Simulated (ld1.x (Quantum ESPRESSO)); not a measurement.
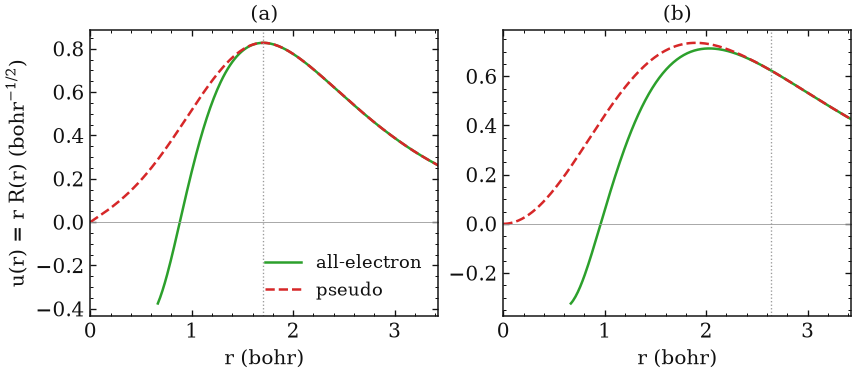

Pseudo-waves (dashed) against the all-electron radial functions (solid). Dotted lines mark the matching radii. The all-electron curves start outside the innermost oscillations, which aren't drawn.

ld1.x (Quantum ESPRESSO) 7.5, PBE, scalar-relativistic. The levels are (a) -17.41 eV, (b) -7.09 eV.

Question: Identify the atom and the shell in each panel.

Answer: Iodine (I), core [Kr] 4d10, valence 5s2 5p5 (neutral): (a) 5s, (b) 5p.

Question: Are the pseudo-waves norm-conserving?

Answer: No. It is an ultrasoft set: the norm inside the radius is free, and the augmentation charge carries the difference.

The potential isn't sound: its ghost test gives ghost state below the valence levels: s at -343.3 eV (d not tested); its overlap operator has a negative eigenvalue, -1.

Time and hardware: the run behind this took 0.75 s on one thread (processor not recorded).
